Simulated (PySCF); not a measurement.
**Run report: B₂NH₅, single-point calculation**

- system: B₂NH₅
- method: MP2/def2-SVPD, RHF (PySCF 2.14.0)

The geometry was optimised with HF/6-31G**.

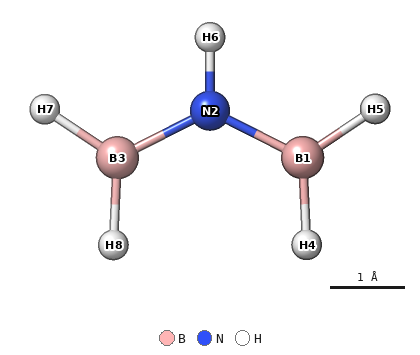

Figure 1. The input geometry (ball-and-stick view, seen on its broad side; atoms are numbered from 1 in the order of the input).

The input (run.py):
```python
from pyscf import gto, mp

mol = gto.Mole()
mol.atom = [
    ('B', (-0.804977, 0.642401, -0.723030)),
    ('N', (0.257703, 0.373319, 0.176431)),
    ('B', (0.677070, -0.904336, 0.626399)),
    ('H', (-1.434801, -0.260980, -1.169162)),
    ('H', (-1.052312, 1.769597, -1.019505)),
    ('H', (0.760450, 1.160943, 0.527076)),
    ('H', (1.590495, -0.988562, 1.386801)),
    ('H', (0.111127, -1.874397, 0.238454)),
]
mol.basis = 'def2-svpd'
mol.verbose = 4
mol.charge = 0
mol.max_memory = 1860
mol.spin = 0
mol.build()

mf = mol.RHF()
mf.kernel()

pt = mp.MP2(mf, frozen=3).run()
etot = pt.e_tot
print('E(%s) = %.9f' % ('MP2', etot))
```

Run as:
```bash
OMP_NUM_THREADS=1 python run.py
```

What the program printed:
```
PySCF version 2.14.0

[INPUT] num. atoms = 8
[INPUT] num. electrons = 22
[INPUT] charge = 0
[INPUT] spin (= nelec alpha-beta = 2S) = 0
[INPUT] symmetry False subgroup None
[INPUT] Mole.unit = angstrom
[INPUT] Symbol           X                Y                Z      unit          X                Y                Z       unit  Magmom
[INPUT]  1 B     -0.804977000000   0.642401000000  -0.723030000000 AA   -1.521186066574   1.213961952147  -1.366328679844 Bohr   0.0
[INPUT]  2 N      0.257703000000   0.373319000000   0.176431000000 AA    0.486988091479   0.705470667097   0.333406269883 Bohr   0.0
[INPUT]  3 B      0.677070000000  -0.904336000000   0.626399000000 AA    1.279476867159  -1.708947364585   1.183722554701 Bohr   0.0
[INPUT]  4 H     -1.434801000000  -0.260980000000  -1.169162000000 AA   -2.711380933252  -0.493180723989  -2.209395975249 Bohr   0.0
[INPUT]  5 H     -1.052312000000   1.769597000000  -1.019505000000 AA   -1.988581477593   3.344053680852  -1.926585232625 Bohr   0.0
[INPUT]  6 H      0.760450000000   1.160943000000   0.527076000000 AA    1.437042231426   2.193864316231   0.996029286831 Bohr   0.0
[INPUT]  7 H      1.590495000000  -0.988562000000   1.386801000000 AA    3.005599952490  -1.868111437152   2.620674079273 Bohr   0.0
[INPUT]  8 H      0.111127000000  -1.874397000000   0.238454000000 AA    0.209999595045  -3.542096978706   0.450612753307 Bohr   0.0

nuclear repulsion = 58.2785392365395
number of shells = 44
number of NR pGTOs = 140
number of NR cGTOs = 100
basis = def2-svpd
ecp = {}

******** <class 'pyscf.scf.hf.RHF'> ********
method = RHF
initial guess = minao
damping factor = 0
level_shift factor = 0
DIIS = <class 'pyscf.scf.diis.CDIIS'>
diis_start_cycle = 1
diis_space = 8
diis_damp = 0
SCF conv_tol = 1e-09
SCF conv_tol_grad = None
SCF max_cycles = 50
direct_scf = True
direct_scf_tol = 1e-13
Set gradient conv threshold to 3.16228e-05
Initial guess from minao.
init E= -106.860193671647
  HOMO = -0.346006705713261  LUMO = 0.00233185113539802  gap/eV = 9.47877
cycle= 1 E= -106.66881015477  delta_E= 0.191  |g|= 0.312  |ddm|= 3.16
  HOMO = -0.477063654880699  LUMO = 0.069525776987247  gap/eV = 14.87346
cycle= 2 E= -106.706353368492  delta_E= -0.0375  |g|= 0.0778  |ddm|= 0.556
  HOMO = -0.469292172117545  LUMO = 0.0768170982960639  gap/eV = 14.86039
cycle= 3 E= -106.708883390188  delta_E= -0.00253  |g|= 0.0302  |ddm|= 0.234
  HOMO = -0.466265182629699  LUMO = 0.0771849982901256  gap/eV = 14.78803
cycle= 4 E= -106.709120357767  delta_E= -0.000237  |g|= 0.0067  |ddm|= 0.0532
  HOMO = -0.469107912710325  LUMO = 0.0769865166077057  gap/eV = 14.85999
cycle= 5 E= -106.709133194463  delta_E= -1.28e-05  |g|= 0.000754  |ddm|= 0.0155
  HOMO = -0.46896396232314  LUMO = 0.077002654951837  gap/eV = 14.85651
cycle= 6 E= -106.709133564823  delta_E= -3.7e-07  |g|= 0.000116  |ddm|= 0.00542
  HOMO = -0.468958597609343  LUMO = 0.0770053275446134  gap/eV = 14.85644
cycle= 7 E= -106.709133572528  delta_E= -7.71e-09  |g|= 1.98e-05  |ddm|= 0.000811
  HOMO = -0.468953720498958  LUMO = 0.0770055769027134  gap/eV = 14.85631
cycle= 8 E= -106.709133572709  delta_E= -1.81e-10  |g|= 3.81e-06  |ddm|= 5.78e-05
  HOMO = -0.468954541478304  LUMO = 0.0770054934539841  gap/eV = 14.85633
```

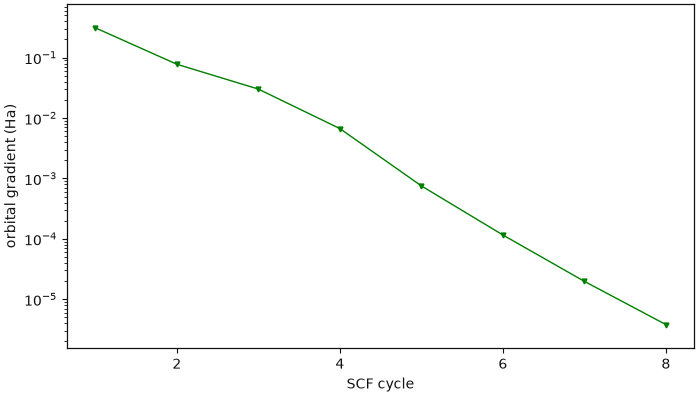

Figure 2. Convergence of the self-consistent field: orbital gradient against the SCF cycle. The residual falls at every step.

```
Extra cycle  E= -106.709133572716  delta_E= -6.65e-12  |g|= 1.29e-06  |ddm|= 1.77e-05
converged SCF energy = -106.709133572716

******** <class 'pyscf.mp.mp2.RMP2'> ********
nocc = 8, nmo = 97
frozen orbitals 3
E(RMP2) = -107.062590810476  E_corr = -0.353457237759823
E(SCS-RMP2) = -107.069045814346  E_corr = -0.359912241629715
E_corr(same-spin) = -0.0741189734793152
E_corr(oppo-spin) = -0.279338264280508
E(MP2) = -107.062590810
```

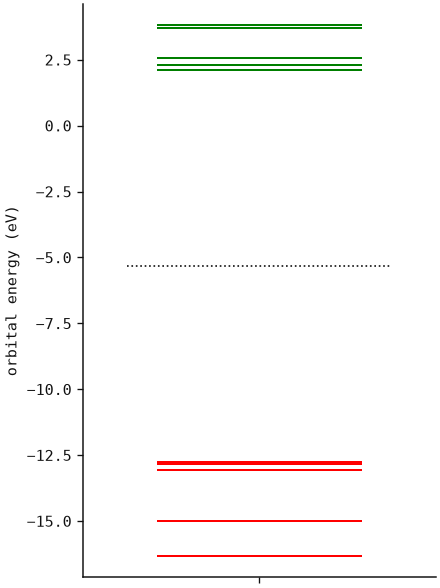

Figure 3. Orbital energies near the frontier (SCF reference); the dotted line parts filled from empty levels, and levels within 0.02 eV of each other stand side by side. Highest filled −12.76 eV, lowest empty 2.10 eV, 14.86 eV apart.

Summary:

| quantity | value |
| --- | --- |
| outcome | converged |
| total energy | −107.062591 hartree |
| SCF energy | −106.709134 hartree |
| correlation energy | −0.353457 hartree |
| basis functions | 100 |
| HOMO of the SCF reference | −12.76 eV |
| LUMO of the SCF reference | 2.10 eV |
| hardware | 1 thread of Intel Xeon @ 2.50GHz (Skylake/Cascade Lake), 189 GiB of memory available, shared host |
| wall time | 3.3 s |
| peak memory | 0.24 GiB |
